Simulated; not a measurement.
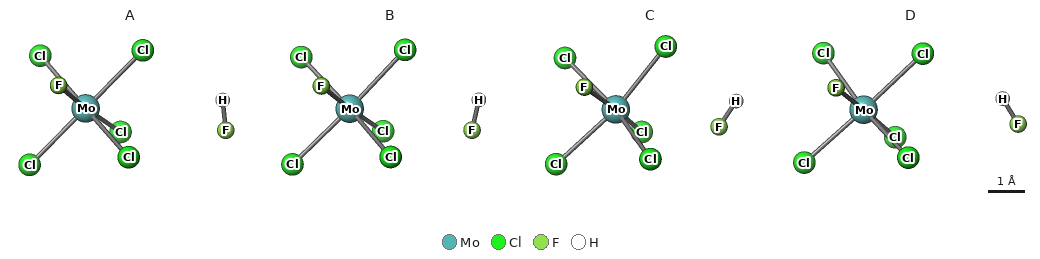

4 geometries from one relaxation of MoHCl5F2, in shuffled order. The picture is a ball-and-stick view, seen at a tilt.

The run was meant to prepare an end point of a later path (reaction) calculation, from a guessed geometry; whether the relaxed structure still is that end point isn't judged here.

Method: RHF/def2-SVP. Settings: no spin polarisation; force threshold 0.03 eV/Å; at most 50 steps.

Put them in the order of the run, from the start to the converged end.

Answer. C, B, A, D. They are steps 0, 2, 4, 16, at +0.567 eV, +0.162 eV, +0.027 eV relative to the last. After 13 accepted moves (16 points after the start) the energy has fallen by 0.567 eV. The largest force component goes from 0.84 to 0.029 eV/Å. The line search rejected the trial steps at points 7, 10, 12 of the run, counted from 0. The forces were under the threshold at step 13 (counted from 0), but the run went on from there. An F atom moves most after the best rigid fit: 1.12 Å. By element the largest moves are F 1.12 Å, Mo 0.35 Å, Cl 0.35 Å, H 0.20 Å. Some distances before and after: F–Mo 3.005 → 4.450 Å, Cl–Mo 2.338 → 2.282 Å, Cl–Mo 2.322 → 2.271 Å, Cl–Mo 2.309 → 2.345 Å. Among the angles between lasting bonds that change: Cl–Mo–Cl 98.4° → 86.5°, Cl–Mo–Cl 104.5° → 92.7°, Cl–Mo–F 168.7° → 178.1°.

Limits of the set-up: the start holds two separate molecules, 2.6 Å apart at their closest, whose relative position is a soft coordinate and is computed without a dispersion correction; Hartree-Fock leaves out electron correlation.

Run time: the run behind this (9 atoms in its input) needed 72 s (wall time) on 4 threads of Arm Neoverse V1, with a peak memory of 0.58 GiB. Launch command: `dft run input.yaml --threads 4 --pin off --max-ram 5120MiB --backend cpu --events-out ev --progress --plain --runs-dir out`. The host was shared, so the time is rough. The program was a development build.
